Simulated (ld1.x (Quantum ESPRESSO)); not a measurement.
# Pseudopotential generation for gallium: TM, LDA (PW92), part 2 of 2

Do these settings give a usable potential? It is generated, then checked for transferability, scattering, ghosts and hardness.

ld1.x (Quantum ESPRESSO) 7.5; LDA (PW92), scalar-relativistic. Step numbers count through all parts.

### Step 3. Testing the new file in other configurations

Input file Ga.test.in:

```
 &input
   title='Ga', zed=31., rel=1, dft='PW', iswitch=2,
   config='[Ar] 3d10 4s2 4p1 4d-2'
 /
 &test
   file_pseudo='Ga.UPF', nconf=10,
   configts(1)='4s2 4p1',
   configts(2)='4s2 4p0',
   configts(3)='4s1 4p0',
   configts(4)='4s2 4p0.5',
   configts(5)='4s2 4p1.3',
   configts(6)='4s0 4p3',
   configts(7)='4s1 4p2',
   configts(8)='4s1 4p1',
   configts(9)='4s2 4p1', lsdts(9)=1,
   configts(10)='4s1 4p0', lsdts(10)=1
 /
```

On the command line:

```sh
$ ld1.x < Ga.test.in > Ga.test.out
```

Ga.test.out, the pseudopotential blocks, each with the warnings that came before it:

```text
     ---------------------- Testing the pseudopotential ----------------------

     Ga
     scalar relativistic calculation

     atomic number is 31.00   valence charge is  3.00
     dft =PW   lsd =0 sic =0 latt =0  beta=0.20 tr2=1.0E-14
     mesh =1205 r(mesh) = 101.09016 xmin = -7.00 dx = 0.01250

     n l     nl             e AE (Ry)        e PS (Ry)    De AE-PS (Ry)
     1 0     4S   1( 2.00)       -0.67400       -0.67400        0.00000
     2 1     4P   1( 1.00)       -0.20088       -0.20088       -0.00000

     eps = 1.9E-17  iter =  4

     Etot =   -3882.243583 Ry,   -1941.121791 Ha,  -52820.614817 eV
     Etotps =   -17.885985 Ry,      -8.942992 Ha,    -243.351222 eV

     Ekin =       1.482883 Ry,       0.741441 Ha,      20.175644 eV
     Encl =      -3.043303 Ry,      -1.521651 Ha,     -41.406241 eV
     Ehrt =       3.075150 Ry,       1.537575 Ha,      41.839552 eV
     Ecxc =     -15.326714 Ry,      -7.663357 Ha,    -208.530562 eV
     (Ecc =     -13.496658 Ry,      -6.748329 Ha,    -183.631390 eV)
     Epseu=      -4.074002 Ry,      -2.037001 Ha,     -55.429615 eV

     ---------------------- End of pseudopotential test ----------------------

     ---------------------- Testing the pseudopotential ----------------------

     Ga
     scalar relativistic calculation

     atomic number is 31.00   valence charge is  3.00
     dft =PW   lsd =0 sic =0 latt =0  beta=0.20 tr2=1.0E-14
     mesh =1205 r(mesh) = 101.09016 xmin = -7.00 dx = 0.01250

     n l     nl             e AE (Ry)        e PS (Ry)    De AE-PS (Ry)
     1 0     4S   1( 2.00)       -1.22402       -1.22739        0.00337
     2 1     4P   1( 0.00)       -0.68347       -0.68547        0.00200

     eps = 2.1E-18  iter =  7

     Etot =   -3881.811222 Ry,   -1940.905611 Ha,  -52814.732244 eV
     Etotps =   -17.452889 Ry,      -8.726445 Ha,    -237.458654 eV
     dEtot_ae =       0.432361 Ry
     dEtot_ps =       0.433096 Ry,   Delta E=      -0.000735 Ry

     Ekin =       1.068693 Ry,       0.534346 Ha,      14.540307 eV
     Encl =      -1.356709 Ry,      -0.678355 Ha,     -18.458968 eV
     Ehrt =       1.637634 Ry,       0.818817 Ha,      22.281145 eV
     Ecxc =     -14.930227 Ry,      -7.465113 Ha,    -203.136085 eV
     (Ecc =     -13.496658 Ry,      -6.748329 Ha,    -183.631390 eV)
     Epseu=      -3.872280 Ry,      -1.936140 Ha,     -52.685054 eV

     ---------------------- End of pseudopotential test ----------------------

     BEWARE! Errors in PS-KS equations
     Warning: n=1, l=0 expected 0 nodes, found 1
     Warning: n=2, l=1 expected 0 nodes, found 1
     ---------------------- Testing the pseudopotential ----------------------

     Ga
     scalar relativistic calculation

     atomic number is 31.00   valence charge is  3.00
     dft =PW   lsd =0 sic =0 latt =0  beta=0.20 tr2=1.0E-14
     mesh =1205 r(mesh) = 101.09016 xmin = -7.00 dx = 0.01250

     n l     nl             e AE (Ry)        e PS (Ry)    De AE-PS (Ry)
     1 0     4S   1( 1.00)       -1.94570       -3.02690        1.08121  !
     2 1     4P   1( 0.00)       -1.32541       -1.32541        0.00000

     eps = 1.3E-19  iter = 42

     Etot =   -3880.231156 Ry,   -1940.115578 Ha,  -52793.234354 eV
     Etotps =   -16.523563 Ry,      -8.261781 Ha,    -224.814525 eV
     dEtot_ae =       2.012427 Ry
     dEtot_ps =       1.362422 Ry,   Delta E=       0.650005 Ry

     Ekin =      -3.026905 Ry,      -1.513452 Ha,     -41.183135 eV
     Encl =       0.000000 Ry,       0.000000 Ha,       0.000000 eV
     Ehrt =       0.000000 Ry,       0.000000 Ha,       0.000000 eV
     Ecxc =     -13.496658 Ry,      -6.748329 Ha,    -183.631390 eV
     (Ecc =     -13.496658 Ry,      -6.748329 Ha,    -183.631390 eV)

     ---------------------- End of pseudopotential test ----------------------

     ---------------------- Testing the pseudopotential ----------------------

     Ga
     scalar relativistic calculation

     atomic number is 31.00   valence charge is  3.00
     dft =PW   lsd =0 sic =0 latt =0  beta=0.20 tr2=1.0E-14
     mesh =1205 r(mesh) = 101.09016 xmin = -7.00 dx = 0.01250

     n l     nl             e AE (Ry)        e PS (Ry)    De AE-PS (Ry)
     1 0     4S   1( 2.00)       -0.93323       -0.93427        0.00104
     2 1     4P   1( 0.50)       -0.42757       -0.42809        0.00052

     eps = 3.2E-16  iter =  7

     Etot =   -3882.087941 Ry,   -1941.043970 Ha,  -52818.497196 eV
     Etotps =   -17.730224 Ry,      -8.865112 Ha,    -241.231988 eV
     dEtot_ae =       0.155642 Ry
     dEtot_ps =       0.155761 Ry,   Delta E=      -0.000119 Ry

     Ekin =       1.317493 Ry,       0.658747 Ha,      17.925406 eV
     Encl =      -2.220406 Ry,      -1.110203 Ha,     -30.210163 eV
     Ehrt =       2.337753 Ry,       1.168876 Ha,      31.806747 eV
     Ecxc =     -15.144447 Ry,      -7.572223 Ha,    -206.050696 eV
     (Ecc =     -13.496658 Ry,      -6.748329 Ha,    -183.631390 eV)
     Epseu=      -4.020617 Ry,      -2.010309 Ha,     -54.703283 eV

     ---------------------- End of pseudopotential test ----------------------

     ---------------------- Testing the pseudopotential ----------------------

     Ga
     scalar relativistic calculation

     atomic number is 31.00   valence charge is  3.00
     dft =PW   lsd =0 sic =0 latt =0  beta=0.20 tr2=1.0E-14
     mesh =1205 r(mesh) = 101.09016 xmin = -7.00 dx = 0.01250

     n l     nl             e AE (Ry)        e PS (Ry)    De AE-PS (Ry)
     1 0     4S   1( 2.00)       -0.54006       -0.53988       -0.00019
     2 1     4P   1( 1.30)       -0.08453       -0.08448       -0.00005

     eps = 6.4E-16  iter =  9

     Etot =   -3882.285942 Ry,   -1941.142971 Ha,  -52821.191141 eV
     Etotps =   -17.928336 Ry,      -8.964168 Ha,    -243.927441 eV
     dEtot_ae =      -0.042359 Ry
     dEtot_ps =      -0.042351 Ry,   Delta E=      -0.000008 Ry

     Ekin =       1.540276 Ry,       0.770138 Ha,      20.956517 eV
     Encl =      -3.481963 Ry,      -1.740981 Ha,     -47.374514 eV
     Ehrt =       3.501772 Ry,       1.750886 Ha,      47.644034 eV
     Ecxc =     -15.414559 Ry,      -7.707280 Ha,    -209.725766 eV
     (Ecc =     -13.496658 Ry,      -6.748329 Ha,    -183.631390 eV)
     Epseu=      -4.073862 Ry,      -2.036931 Ha,     -55.427712 eV

     ---------------------- End of pseudopotential test ----------------------

     ---------------------- Testing the pseudopotential ----------------------

     Ga
     scalar relativistic calculation

     atomic number is 31.00   valence charge is  3.00
     dft =PW   lsd =0 sic =0 latt =0  beta=0.20 tr2=1.0E-14
     mesh =1205 r(mesh) = 101.09016 xmin = -7.00 dx = 0.01250

     n l     nl             e AE (Ry)        e PS (Ry)    De AE-PS (Ry)
     1 0     4S   1( 0.00)       -0.82502       -0.82502        0.00000
     2 1     4P   1( 3.00)       -0.30475       -0.30669        0.00194

     eps = 5.1E-17  iter =  7

     Etot =   -3881.247913 Ry,   -1940.623956 Ha,  -52807.068037 eV
     Etotps =   -16.885622 Ry,      -8.442811 Ha,    -229.740592 eV
     dEtot_ae =       0.995670 Ry
     dEtot_ps =       1.000363 Ry,   Delta E=      -0.004693 Ry

     Ekin =       1.950887 Ry,       0.975444 Ha,      26.543175 eV
     Encl =      -4.148123 Ry,      -2.074061 Ha,     -56.438086 eV
     Ehrt =       2.703819 Ry,       1.351909 Ha,      36.787328 eV
     Ecxc =     -15.012347 Ry,      -7.506174 Ha,    -204.253393 eV
     (Ecc =     -13.496658 Ry,      -6.748329 Ha,    -183.631390 eV)
     Epseu=      -2.379858 Ry,      -1.189929 Ha,     -32.379616 eV

     ---------------------- End of pseudopotential test ----------------------

     ---------------------- Testing the pseudopotential ----------------------

     Ga
     scalar relativistic calculation

     atomic number is 31.00   valence charge is  3.00
     dft =PW   lsd =0 sic =0 latt =0  beta=0.20 tr2=1.0E-14
     mesh =1205 r(mesh) = 101.09016 xmin = -7.00 dx = 0.01250

     n l     nl             e AE (Ry)        e PS (Ry)    De AE-PS (Ry)
     1 0     4S   1( 1.00)       -0.75531       -0.75833        0.00303
     2 1     4P   1( 2.00)       -0.25684       -0.25764        0.00080

     eps = 2.1E-17  iter =  7

     Etot =   -3881.757498 Ry,   -1940.878749 Ha,  -52814.001299 eV
     Etotps =   -17.398767 Ry,      -8.699384 Ha,    -236.722289 eV
     dEtot_ae =       0.486085 Ry
     dEtot_ps =       0.487218 Ry,   Delta E=      -0.001133 Ry

     Ekin =       1.689749 Ry,       0.844875 Ha,      22.990211 eV
     Encl =      -3.556265 Ry,      -1.778133 Ha,     -48.385453 eV
     Ehrt =       2.859135 Ry,       1.429568 Ha,      38.900519 eV
     Ecxc =     -15.162605 Ry,      -7.581302 Ha,    -206.297749 eV
     (Ecc =     -13.496658 Ry,      -6.748329 Ha,    -183.631390 eV)
     Epseu=      -3.228782 Ry,      -1.614391 Ha,     -43.929817 eV

     ---------------------- End of pseudopotential test ----------------------

     BEWARE! Errors in PS-KS equations
     ---------------------- Testing the pseudopotential ----------------------

     Ga
     scalar relativistic calculation

     atomic number is 31.00   valence charge is  3.00
     dft =PW   lsd =0 sic =0 latt =0  beta=0.20 tr2=1.0E-14
     mesh =1205 r(mesh) = 101.09016 xmin = -7.00 dx = 0.01250

     n l     nl             e AE (Ry)        e PS (Ry)    De AE-PS (Ry)
     1 0     4S   1( 1.00)       -1.30447       -1.32429        0.01982  !
     2 1     4P   1( 1.00)       -0.74925       -1.41002        0.66076  !

     eps = 1.9E-15  iter = 29

     Etot =   -3881.263599 Ry,   -1940.631799 Ha,  -52807.281452 eV
     Etotps =   -16.552686 Ry,      -8.276343 Ha,    -225.210764 eV
     dEtot_ae =       0.979984 Ry
     dEtot_ps =       1.333299 Ry,   Delta E=      -0.353315 Ry

     Ekin =      -0.372988 Ry,      -0.186494 Ha,      -5.074754 eV
     Encl =      -1.152860 Ry,      -0.576430 Ha,     -15.685462 eV
     Ehrt =       0.368589 Ry,       0.184294 Ha,       5.014906 eV
     Ecxc =     -14.067841 Ry,      -7.033921 Ha,    -191.402732 eV
     (Ecc =     -13.496658 Ry,      -6.748329 Ha,    -183.631390 eV)
     Epseu=      -1.327586 Ry,      -0.663793 Ha,     -18.062721 eV

     ---------------------- End of pseudopotential test ----------------------

     ---------------------- Testing the pseudopotential ----------------------

     Ga
     scalar relativistic calculation

     atomic number is 31.00   valence charge is  3.00
     dft =PW   lsd =1 sic =0 latt =0  beta=0.20 tr2=1.0E-14
     mesh =1205 r(mesh) = 101.09016 xmin = -7.00 dx = 0.01250

     n l     nl             e AE (Ry)        e PS (Ry)    De AE-PS (Ry)
     1 0     4S   1( 1.00)       -0.69006       -0.68989       -0.00017
     2 1     4P   1( 1.00)       -0.21751       -0.21740       -0.00011
     1 0     4S   2( 1.00)       -0.64794       -0.64829        0.00035
     2 1     4P   2( 0.00)       -0.17458       -0.17481        0.00023

     eps = 1.4E-15  iter =  6

     Etot =   -3882.254219 Ry,   -1941.127110 Ha,  -52820.759536 eV
     Etotps =   -17.896538 Ry,      -8.948269 Ha,    -243.494803 eV
     dEtot_ae =      -0.010637 Ry
     dEtot_ps =      -0.010553 Ry,   Delta E=      -0.000084 Ry

     Ekin =       1.490648 Ry,       0.745324 Ha,      20.281301 eV
     Encl =      -3.051959 Ry,      -1.525980 Ha,     -41.524018 eV
     Ehrt =       3.085534 Ry,       1.542767 Ha,      41.980830 eV
     Ecxc =     -15.342037 Ry,      -7.671018 Ha,    -208.739043 eV
     (Ecc =     -13.496658 Ry,      -6.748329 Ha,    -183.631390 eV)
     Epseu=      -4.078724 Ry,      -2.039362 Ha,     -55.493873 eV

     ---------------------- End of pseudopotential test ----------------------

     BEWARE! Errors in PS-KS equations
     ---------------------- Testing the pseudopotential ----------------------

     Ga
     scalar relativistic calculation

     atomic number is 31.00   valence charge is  3.00
     dft =PW   lsd =1 sic =0 latt =0  beta=0.20 tr2=1.0E-14
     mesh =1205 r(mesh) = 101.09016 xmin = -7.00 dx = 0.01250

     n l     nl             e AE (Ry)        e PS (Ry)    De AE-PS (Ry)
     1 0     4S   1( 1.00)       -1.98588       -2.14570        0.15982  !
     2 1     4P   1( 0.00)       -1.36218       -1.77083        0.40865  !
     1 0     4S   2( 0.00)       -1.88767       -1.88767        0.00000
     2 1     4P   2( 0.00)       -1.27027       -1.27027        0.00000

     eps = 1.9E-16  iter = 19

     Etot =   -3880.255226 Ry,   -1940.127613 Ha,  -52793.561837 eV
     Etotps =   -15.642356 Ry,      -7.821178 Ha,    -212.825094 eV
     dEtot_ae =       1.988357 Ry
     dEtot_ps =       2.243629 Ry,   Delta E=      -0.255272 Ry

     Ekin =      -2.145698 Ry,      -1.072849 Ha,     -29.193704 eV
     Encl =       0.000000 Ry,       0.000000 Ha,       0.000000 eV
     Ehrt =       0.000000 Ry,       0.000000 Ha,       0.000000 eV
     Ecxc =     -13.496658 Ry,      -6.748329 Ha,    -183.631390 eV
     (Ecc =     -13.496658 Ry,      -6.748329 Ha,    -183.631390 eV)

     ---------------------- End of pseudopotential test ----------------------
```

3 tests gave no usable energy difference (4s1 4p0; 4s1 4p1).

Excitation and ionisation energies from 4s2 4p1, with the error of the potential. Spin-polarised rows fill open shells by Hund's rule and count from the unpolarised reference. The frozen-core shift comes from a second all-electron run, not shown, with the core orbitals held at their reference shape; it is that run's ΔE less the relaxed one.

```tsv
valence configuration	charge	ΔE all-electron (eV)	error AE − PS (meV)	frozen-core shift (meV)
4s2 4p0	+1	5.883	-10	+13
4s2 4p0.5	+0.5	2.118	-1.6	+1.9
4s2 4p1.3	-0.3	-0.576	-0.1	+0.1
4s0 4p3	0	13.547	-64	+66
4s1 4p2	0	6.614	-15	+17
4s2 4p1 (spin-polarised)	0	-0.145	-1.1	+1.5
```

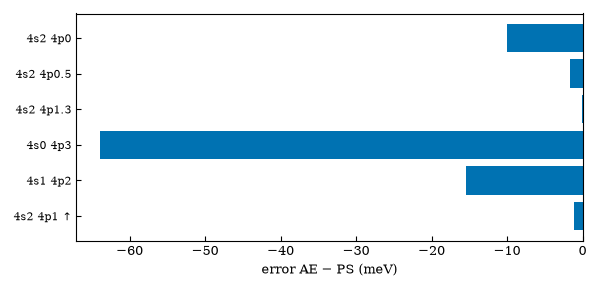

Error of the potential in each test configuration; ↑ marks spin-polarised tests.

### Step 4. Logarithmic derivatives

Taken from the files of the generation run. The phase is arctan(r·u′/u) with u = r·R, unwrapped, with energies in Ry. A pole is an energy at which the radial function vanishes at the test radius. The pseudo phase is shifted by a multiple of π to meet the all-electron one at the reference energy. Levels narrower than the energy grid can be missing from the poles. The last column is the largest difference on the grid between −1 and +1 Ry.

| channel | radius (bohr) | reference (Ry) | poles AE | poles PS | window around the reference with phases within 0.05 rad (Ry) | largest difference near zero (rad) |
| --- | --- | --- | --- | --- | --- | --- |
| s | 1.91 | -0.67 | 3.41 | 0.68, 4.65 | below 0.2 | 2.290 |
| p | 1.91 | -0.20 | 4.99 | none | the whole range | 0.001 |
| d | 1.91 | 0.05 | -1.22 | 0.30 | -0.5 to 0.2 | 3.037 |

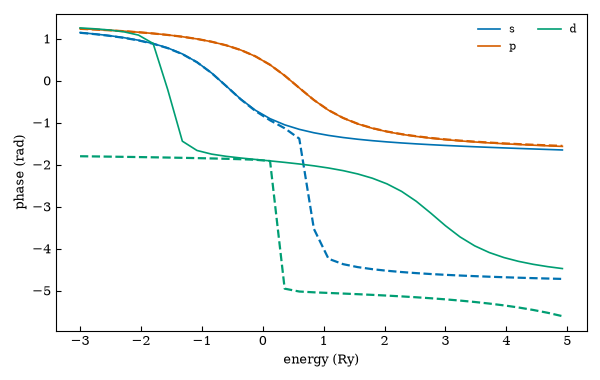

Phases by channel: all-electron solid, pseudo dashed.

### Step 5. Cutoff and ghost test in a Bessel basis

A separate test, outside the generator: the pseudo-atom's Hamiltonian at the reference potential is diagonalised in spherical Bessel functions j_l(qr) that vanish at 20 bohr, with q² up to the cutoff.

All-electron valence levels (Ry): 4s -0.6740, 4p -0.2009. The lowest levels of each channel (Ry) by cutoff; the last column sums, over occupied levels, occupation times the distance from the level at 400 Ry. A positive value at high cutoff is not a bound level.

```tsv
cutoff (Ry)	s #1	s #2	p #1	p #2	d #1	f #1	Σ f·Δε (mRy)
8	-9.4051	-0.6349	-0.1979	0.0275	0.0515	0.1046	80.6
12	-19.8292	-0.6678	-0.1997	0.0274	0.0514	0.1046	12.9
15	-25.4234	-0.6692	-0.2010	0.0273	0.0513	0.1046	9.4
21	-36.6149	-0.6700	-0.2042	0.0270	0.0513	0.1046	11.0
25	-39.4914	-0.6709	-2.8673	-0.1989	0.0513	0.1046	7.4
35	-44.1483	-0.6733	-11.6512	-0.2006	0.0513	0.1046	1.1
40	-45.3036	-0.6736	-13.9259	-0.2007	0.0513	0.1046	0.4
50	-46.5674	-0.6737	-18.1514	-0.2007	0.0513	0.1046	0.2
400	-47.6879	-0.6737	-24.0683	-0.2008	0.0512	0.1046	0.0
```

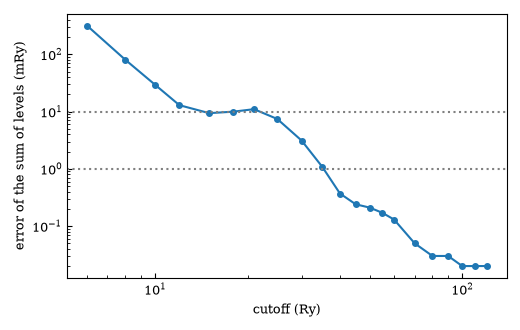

Occupation-weighted error of the valence levels against the cutoff; the dotted lines mark 10 and 1 mRy.

The sum stays within 10 mRy from 25 Ry and within 1 mRy from 40 Ry. The sum leaves out empty levels, which can need more. Ghost test: ghost states, bound below the all-electron valence or empty levels of the same l: s at -648.8 eV, p at -327.5 eV.

### Step 6. Results

This closing draws on all 2 parts.

| quantity | value |
| --- | --- |
| cutoffs for 10 and 1 mRy, occupied levels | 25 Ry and 40 Ry |
| bound ghosts | s at -648.83 eV, p at -327.47 eV |
| largest test error (AE − PS), unpolarised tests | -64 meV, for 4s0 4p3 (3 tests unsolved) |
| largest phase difference near zero energy, channels read | 3.037 rad |

In words: It has a bound ghost (s, p), a state that the atom doesn't have, and that rules the file out. The worst unpolarised test, 4s0 4p3, is off by 64 meV on 13.5 eV; by total energies transferability rates as fair where solved. Freezing the core accounts for most of it. Of the tests 3 gave no usable energy difference, which is a warning in itself. It counts as soft on the atom at that tolerance, with 25 Ry needed at the looser tolerance. Of the channels read, d scatters worst near zero energy, by up to 3.04 rad. A step near π is an extra or missing state, not a misfit of shape. The pseudo curves have poles with no partner nearby in the atom's: s at 0.68 Ry, d at 0.30 Ry. At positive energy that is a spurious or a displaced resonance. All of this concerns the isolated atom, not yet a solid.

Run time: the run behind this took 2.1 s of wall time on one thread of Arm Neoverse V2. The machine was shared, so the time is rough.
